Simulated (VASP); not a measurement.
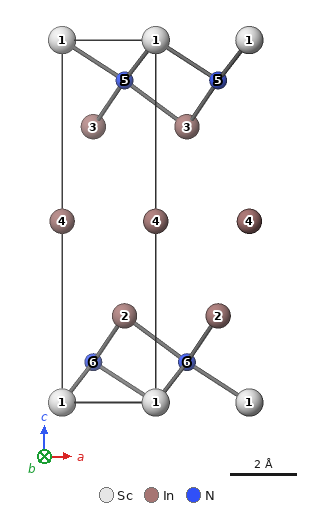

This is the input geometry for a relaxation of crystalline ScIn$_{3}$N$_{2}$ (a generated structure, set up in P-3m1). The picture is a ball-and-stick view of the cell of the calculation, repeated 2 × 1 × 1 with one cell outlined, seen along the b axis.

The run lets cell and atoms move.

All numbers below come from VASP 6.6.1, Kohn-Sham DFT of a periodic cell, PBE, VASP PAW PBE potentials, recommended.

Input file:
```
SYSTEM = ScIn3N2
PREC = Accurate ; ENCUT = 520
EDIFF = 1E-6 ; ISMEAR = 0
SIGMA = 0.1 ; LREAL = .FALSE.
LASPH = .TRUE. ; NELM = 120
ALGO = Normal ; ISIF = 3
LWAVE = .FALSE. ; LCHARG = .FALSE.
GGA = PE ; IBRION = 2
NSW = 90 ; EDIFFG = -0.01
KPAR = 4
```

Launched with:
```bash
cat potpaw_PBE.64/Sc_sv/POTCAR potpaw_PBE.64/In_d/POTCAR potpaw_PBE.64/N/POTCAR > POTCAR
mpirun -np 4 vasp_std > vasp.out
```

The structure:
```
CELL_PARAMETERS angstrom
3.30385 0.00000 0.00000
-1.65192 2.86122 0.00000
0.00000 0.00000 11.07500
ATOMIC_POSITIONS crystal
Sc 0.00000 0.00000 0.00000
In 0.66667 0.33333 0.23901
In 0.33333 0.66667 0.76099
In 0.00000 0.00000 0.50000
N 0.66667 0.33333 0.88876
N 0.33333 0.66667 0.11124
```

Predict the outcome.

After 9 geometry steps the energy has fallen by 9.4 meV per cell of the calculation. Largest force component: 0.055 eV/Å at the start, 0.0014 eV/Å at the end. Pressure: 1.10 GPa at the start and −0.02 GPa at the end. The largest moves relative to the cell, 0.033 Å, are those of In2 and In3. In2 goes along −c. Largest moves by element: In 0.033 Å, N 0.020 Å. Sc stays in place. The volume changes by +2.0 %, with a = b 3.304 → 3.312 Å (+0.3 %), c 11.075 → 11.243 Å (+1.5 %). Near-neighbour distances that change, for instance: In2–N6 2.375 → 2.384 Å, Sc1–Sc1 3.304 → 3.312 Å. The space group stays P-3m1 (No. 164).

Step by step:

```json
{"step": "0", "E − E(0), meV/atom": "0.00", "largest force component, eV/Å": "0.0554", "pressure, GPa": "1.10", "volume, Å³/atom": "17.449"}
{"step": "1", "E − E(0), meV/atom": "-0.66", "largest force component, eV/Å": "0.1486", "pressure, GPa": "-0.47", "volume, Å³/atom": "17.753"}
{"step": "2", "E − E(0), meV/atom": "-0.79", "largest force component, eV/Å": "0.1055", "pressure, GPa": "-0.05", "volume, Å³/atom": "17.666"}
{"step": "3", "E − E(0), meV/atom": "-1.00", "largest force component, eV/Å": "0.0874", "pressure, GPa": "-0.02", "volume, Å³/atom": "17.685"}
{"step": "4", "E − E(0), meV/atom": "-1.42", "largest force component, eV/Å": "0.0351", "pressure, GPa": "-0.01", "volume, Å³/atom": "17.743"}
{"step": "5", "E − E(0), meV/atom": "-1.43", "largest force component, eV/Å": "0.0666", "pressure, GPa": "0.06", "volume, Å³/atom": "17.859"}
{"step": "6", "E − E(0), meV/atom": "-1.56", "largest force component, eV/Å": "0.0258", "pressure, GPa": "0.00", "volume, Å³/atom": "17.804"}
{"step": "7", "E − E(0), meV/atom": "-1.56", "largest force component, eV/Å": "0.0270", "pressure, GPa": "0.01", "volume, Å³/atom": "17.800"}
{"step": "8", "E − E(0), meV/atom": "-1.57", "largest force component, eV/Å": "0.0170", "pressure, GPa": "-0.02", "volume, Å³/atom": "17.808"}
{"step": "9", "E − E(0), meV/atom": "-1.57", "largest force component, eV/Å": "0.0014", "pressure, GPa": "-0.02", "volume, Å³/atom": "17.804"}
```

The end point in the same view:

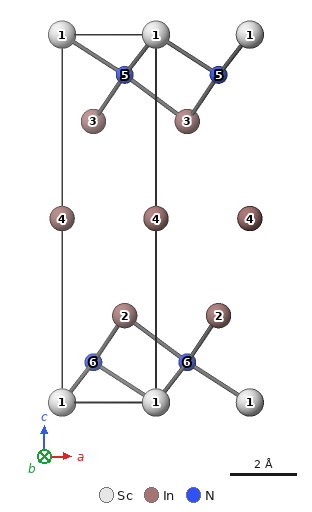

Limits of the set-up: layers or molecules are held without a dispersion correction, so their spacing is unreliable.

Run time: the PBE cell relaxation behind this (6 atoms in its input) took 6.2 min of wall time on 4 MPI ranks of Intel Xeon Platinum 8488C (Sapphire Rapids). The host was shared, so the time is rough.
